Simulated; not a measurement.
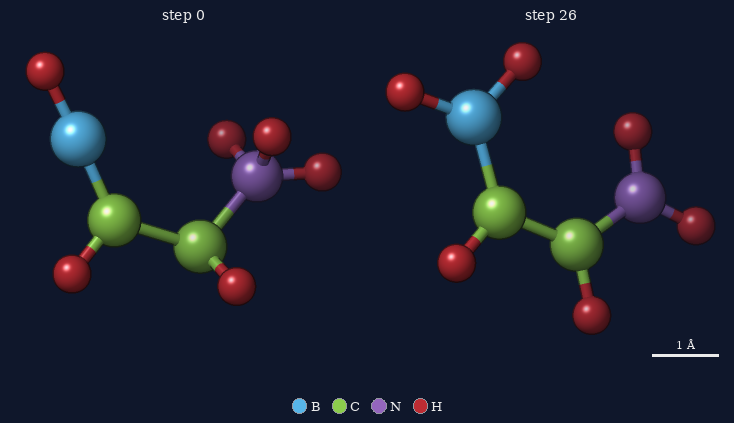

The structure of C2H6BN before (left) and after (right) a relaxation, at one scale.

Style: ball-and-stick. Shown at a tilt.



These are results of RKS PBE-D4/def2-SVP, not measurements.

Input
```yaml
crystal:
  periodic: [false, false, false]
  atoms:
    - {symbol: B, position_ang: [-1.109239, 1.188255, -0.705227]}
    - {symbol: C, position_ang: [-0.956739, -0.101914, -0.242985]}
    - {symbol: C, position_ang: [0.239410, -0.809764, 0.331638]}
    - {symbol: N, position_ang: [1.464411, -0.039032, 0.434969]}
    - {symbol: H, position_ang: [-1.284280, 2.278347, -1.109078]}
    - {symbol: H, position_ang: [-1.875291, -0.695386, -0.315305]}
    - {symbol: H, position_ang: [-0.006931, -1.183795, 1.331917]}
    - {symbol: H, position_ang: [2.313939, -0.137080, 0.990926]}
    - {symbol: H, position_ang: [1.321210, 0.775753, 1.019699]}
    - {symbol: H, position_ang: [1.753260, 0.289858, -0.478644]}
basis:
  gaussian: {orbitals: def2-SVP}
hamiltonian: {xc: pbe, dispersion: d4}
relax: {f_tol: 0.03, max_steps: 250}
```

Launched with:
```bash
dft run in.yaml --threads 2 --pin off --events-out ev --progress --plain --max-ram 4352MiB
```

Q: Summarise the run.

A: The energy falls by 488.1 kJ/mol in 25 accepted moves (26 points after the start). Largest force component: 3.2 eV/Å at the start, 0.03 eV/Å at the end. The line search rejected the trial step at point 18 of the run, counted from 0. The atom that moves furthest after the best rigid fit is H9 (2.13 Å). Largest moves by element: H 2.13 Å, B 0.57 Å, N 0.41 Å, C 0.31 Å. Near-neighbour distances that change, for instance: N4–H9 1.013 → 2.833 Å, B1–H9 3.009 → 1.230 Å, B1–C2 1.379 → 1.510 Å, C2–C3 1.504 → 1.389 Å. New bonds form, among them: B1–H9 (3.01 → 1.23 Å). Bonds break, among them: N4–H9 (1.01 → 2.83 Å). Bond angles that change, for instance: C2–B1–H5 177.7° → 122.0°, H8–N4–H10 106.6° → 119.0°, C3–N4–H8 133.7° → 121.9°.

Run time: the run behind this (10 atoms in its input) took 38 s on 2 threads of Arm Neoverse V1. The host was shared, so the time is rough. The program was a development build.
